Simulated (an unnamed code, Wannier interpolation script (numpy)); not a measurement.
# Spin Hall response of 2H PtSSe monolayer, part 2 of 2

How well does 2H PtSSe monolayer turn a charge current into a spin current?

unnamed code; PBE, plane waves, spinors with spin–orbit coupling; Wannier interpolation.

So far. Step 5 (Topological invariants): The Z₂ index is 0: no edge states are protected by time reversal. But these bands overlap the next ones in energy by 0.52 eV, so the system conducts: the index belongs to the lowest 40 bands, and no quantised response follows. Step 6 (The Wannier set): The run wrote the overlaps, projections and energies for the next step.

### Step 7. Interpolation on dense meshes

Level of this step: Wannier interpolation of PBE plane-wave DFT on spinors with spin-orbit coupling, norm-conserving fully relativistic potentials; rigid bands, intrinsic parts (Wannier interpolation script (numpy)).

The spin Berry curvature peaks sharply where spin–orbit coupling splits states near the Fermi energy, so the sum is repeated on finer meshes, and a temperature smooths the occupation step.

A script picks the subspace from the projections, lowers the spread by a short descent, and takes spin and orbital operators from the orthonormalised projections. Pairs of states closer than 0.02 eV are damped in the spin and orbital sums (the key broadening serves the optics alone). Meshes are rounded to multiples of the Wannier mesh, and the results are averaged over the point group, which imposes its zeros and equalities. The tops of the windows are set anew from the energies on the Wannier mesh. The cell holds 16.2 Å along the normal, vacuum included. Logs give S/cm of that cell; tables and results give the sheet's conductance, and components with a current or field along the normal have no meaning.

berry.in

```
seed = w
model = projections
fermi_energy = 0.88808
temperature = 100
threads = 4
electrons = 22
meshes = 55 55 1  115 115 1  170 170 1
reduce_mesh = true
outer_window = -14.47 10.72
frozen_window = -14.47 3.47
subspace_iterations = 15
spread_steps = 150
start = atomic
broadening = 0.1
plane = -0.5 -0.5 -0.0  1 0 0  0 1 0
plane_points = 61
node_window = 0.2
node_mesh = 14
bands_file = bands.tsv
path = 0 0 0  0.5 -0 0  0.33333333 0.33333333 0  0 0 0
check_window = 1.5
```

Command:

```console
$ python berry.py berry.in
```

Output:

```text
Wannier interpolation of Berry-phase quantities

 bands 64, functions 28, k-points 25 (5 5 1), neighbours 8
 states in the outer window: 44 to 45; frozen: 26 to 26
 subspace: Omega_I = 32.1867 A^2 after 15 iterations; least singular value of the projections 4.37e-01; spread descent 150 steps; share on the trial orbitals 0.9904
 total spread 38.0213 A^2
   n      centre (A)                     spread (A^2)
   1   -0.0006    0.0186    8.1128     2.9989
   2    0.0005    0.0188    8.1129     3.0016
   3   -0.0011    0.0009    8.2229     1.0215
   4    0.0006    0.0008    8.2228     1.0212
   5    0.0005   -0.0056    8.1910     1.0400
   6   -0.0003   -0.0056    8.1910     1.0399
[...]
sums are averaged over 12 operations of the point group (6 with time reversal)
 Fermi level of the model for 22 electrons at 100 K: 0.8975 eV (+9 meV from the typed one)

 bands on the path within 1.5 eV of the Fermi level: miss against the run's own, r.m.s. 10.8 meV, largest 34 meV (653 levels)
 model ready after 3 s

 anomalous Hall conductivity at the Fermi level (S/cm)
   mesh            T = 0: yz          zx          xy    |  T: yz          zx          xy       seconds   points summed
   55   55    1          0.0         0.0         0.0  |         0.0         0.0         0.0       1.0      3025
  115  115    1          0.0         0.0         0.0  |         0.0         0.0         0.0       0.5      1400
  170  170    1          0.0         0.0         0.0  |         0.0         0.0         0.0       0.9      2850
 mesh 55 55 1: spin Hall z:xy x:yz y:zx      60.6     -10.4       6.9; orbital     722.1    -168.2     239.0; Nernst   0.000   0.000   0.000
 mesh 115 115 1: spin Hall z:xy x:yz y:zx      58.3      -9.7       6.7; orbital     727.8    -167.8     242.4; Nernst   0.000   0.000   0.000
 mesh 170 170 1: spin Hall z:xy x:yz y:zx      58.8      -9.6       6.6; orbital     729.3    -167.8     240.6; Nernst   0.000   0.000   0.000
 largest part removed by the averaging on the shifted mesh 55 55 1 (noise of model and mesh): ahc 1, shc 13, ohc 32

 at the Fermi level, T = 100 K: states below 22.000, density of states 2.640 /eV a cell
[...]
plasma energies xx yy zz (eV):    2.157    2.157    0.000
[...]
spin Hall conductivity ((hbar/e) S/cm); rows current, columns field
   x      -137.4        0.0        0.0
             0.0      137.4       -9.6
             0.0       -6.6        0.0
   y         0.0      137.4        9.6
           137.4        0.0        0.0
             6.6        0.0        0.0
   z         0.0       58.8        0.0
           -58.8        0.0        0.0
             0.0        0.0        0.0
 orbital (atom-centred) Hall conductivity ((hbar/e) S/cm); rows current, columns field
   x        -4.0        0.0        0.0
             0.0        4.0     -167.8
             0.0     -240.6        0.0
   y         0.0        4.0      167.8
             4.0        0.0        0.0
           240.6        0.0        0.0
   z         0.0      729.3        0.0
          -729.3        0.0        0.0
             0.0        0.0        0.0
 Berry curvature dipole D_ab:   0.0000   0.0023   0.0000  -0.0023   0.0000   0.0000   0.0000   0.0000   0.0000

[...]
curvature map on 61 x 61 points: largest |Omega| x y z (A^2)        5.6        5.4      126.0

 touching points of neighbouring bands within 0.2 eV: 0 found (0 s; the search isn't exhaustive)
    k (fractional)              lower band  E-EF (eV)  Chern number

 done after 7 s
```

Wall time 7.7 s (4 threads of Arm Neoverse V2, shared host); peak memory 0.14 GiB.

The model follows the run's bands within 1.5 eV of the Fermi energy to 11 meV r.m.s. and 34 meV at worst, inside the 50 and 400 meV that were set as limits.

Wannier model against the run's bands. The electronic bands at the labelled points (eV, zero at the Fermi level of the self-consistent run; # counts the bands kept):

| point | #13 | #14 | #15 | #16 | #17 | #18 | #19 | #20 |
| --- | --- | --- | --- | --- | --- | --- | --- | --- |
| Γ | 0.27 | 0.27 | 0.38 | 0.38 | 0.75 | 0.75 | 0.78 | 0.78 |
| M | -2.16 | -2.14 | -1.59 | -1.59 | 0.82 | 0.83 | 1.23 | 1.23 |
| K | -2.98 | -2.82 | -1.30 | -0.52 | 0.30 | 0.55 | 0.90 | 1.11 |
| Γ | 0.27 | 0.27 | 0.38 | 0.38 | 0.75 | 0.75 | 0.78 | 0.78 |

The same for DFT:

```
point    #13    #14    #15    #16   #17   #18   #19   #20
    Γ   0.27   0.27   0.38   0.38  0.75  0.75  0.78  0.78
    M  -2.17  -2.17  -1.61  -1.61  0.83  0.83  1.26  1.26
    K  -2.98  -2.82  -1.28  -0.49  0.29  0.55  0.89  1.10
    Γ   0.27   0.27   0.38   0.38  0.75  0.75  0.78  0.78
```

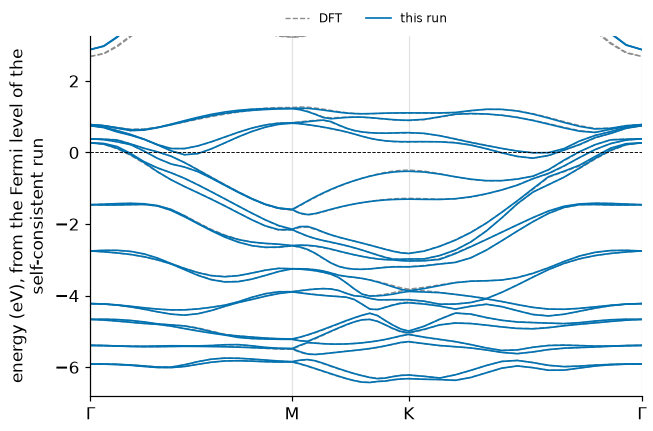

Electronic bands along the path; dashed: DFT.

On the meshes from coarse to fine the spin Hall component z:xy at 100 K reads 0.254, 0.244 and 0.246 (hbar/e) e²/h. The last step changes it by under 1 %, so at the Fermi energy the sum has settled for this model.

T = 100 K, mesh [170, 170, 1]. The spin Hall conductivity, z:xy by shift of the Fermi energy, zero at the neutral filling:

```csv
shift of the Fermi energy (eV),"spin Hall conductivity, z:xy ((hbar/e) e²/h)"
-1.50,-0.041
-1.25,0.164
-1.00,0.746
-0.75,1.05
-0.50,0.403
-0.25,-0.005
0.00,0.246
0.25,0.45
0.50,0.141
0.75,0.857
1.00,0.234
1.25,-0.033
1.50,-0.035
```

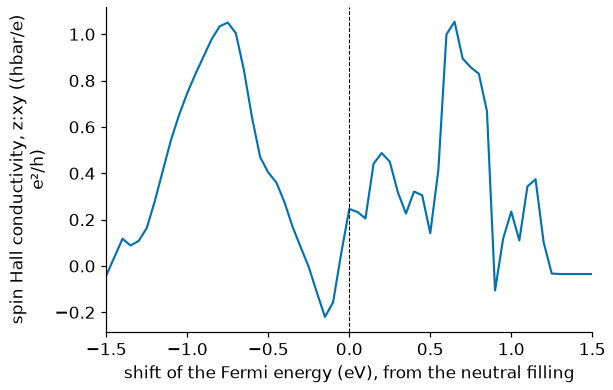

Spin Hall conductivity, z:xy, plotted against shift of the Fermi energy.

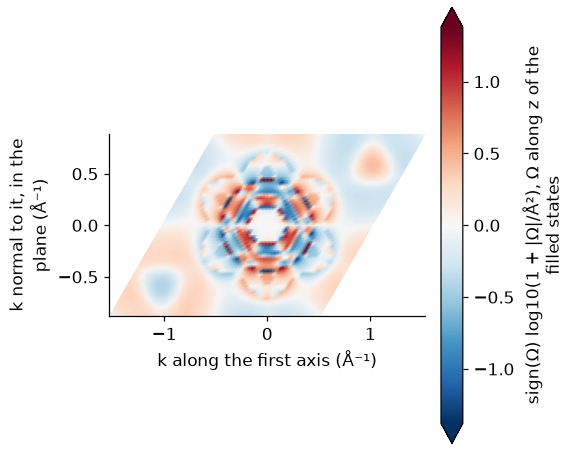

Sign(Ω) log10(1 + |Ω|/Å²), Ω along z of the filled states over k along [1.0, 0.0, 0.0] and k along [0.0, 1.0, 0.0].

### Step 8. A check by hand

The log gives 58.8 (ħ/e) × S/cm for a cell 16.21 Å high. A sheet's conductance is that value times the height: 58.8 S/cm × 16.21×10⁻⁸ cm = 0.953×10⁻⁵ S. One quantum is e²/h = 3.874×10⁻⁵ S, so the sheet carries 0.246 (ħ/e) × e²/h, whatever the vacuum.

### Step 9. What came out

| Quantity | Value |
| --- | --- |
| spin Hall conductivity z:xy (spin:current,field) at 100 K | 0.246 (hbar/e) e²/h |
| Wannier functions | 28, miss along the path 11 meV r.m.s. near the Fermi energy |
| direct gap above the lowest 40 bands | open |
| Z₂ index of the sheet | 0 |

In words: The spin Hall conductivity z:xy is 0.246 (hbar/e) e²/h. Within ±1.0 eV this spin Hall component is largest in size, about 1.1, with the Fermi energy shifted by 0.65 eV, and it changes sign in that range; away from zero shift the mesh wasn't checked. The largest component of the tensor is another one, x:xx with -0.575 on the last mesh and -0.576 on the one before. The Z₂ index is 0: no edge states are protected by time reversal. But these bands overlap the next ones in energy by 0.52 eV, so the system conducts: the index belongs to the lowest 40 bands, and no quantised response follows. The curvature on the map reaches about 126 Å². Only the intrinsic part is computed; wherever there are carriers, scattering adds side-jump and skew parts of either sign.

[Logs and program files are shortened in this print: banners, set-up blocks, solver, clock and traceback lines can be left out without a mark of their own.]

[Logs are printed without paths, hosts, clocks, repeated set-up lines and the standing remarks that a program may print on its own settings, such as how far it seeks lower states.]

[Hosts, paths, dates, database ids (printed as entryN), source tags and the programs' standing remarks are cut or masked in the printed files.]

[Where a cell is said to come from a database of computed structures, the database is the Materials Project.]

[Lattice constants of own cells that a recipe calls measured were typed without a cited source.]
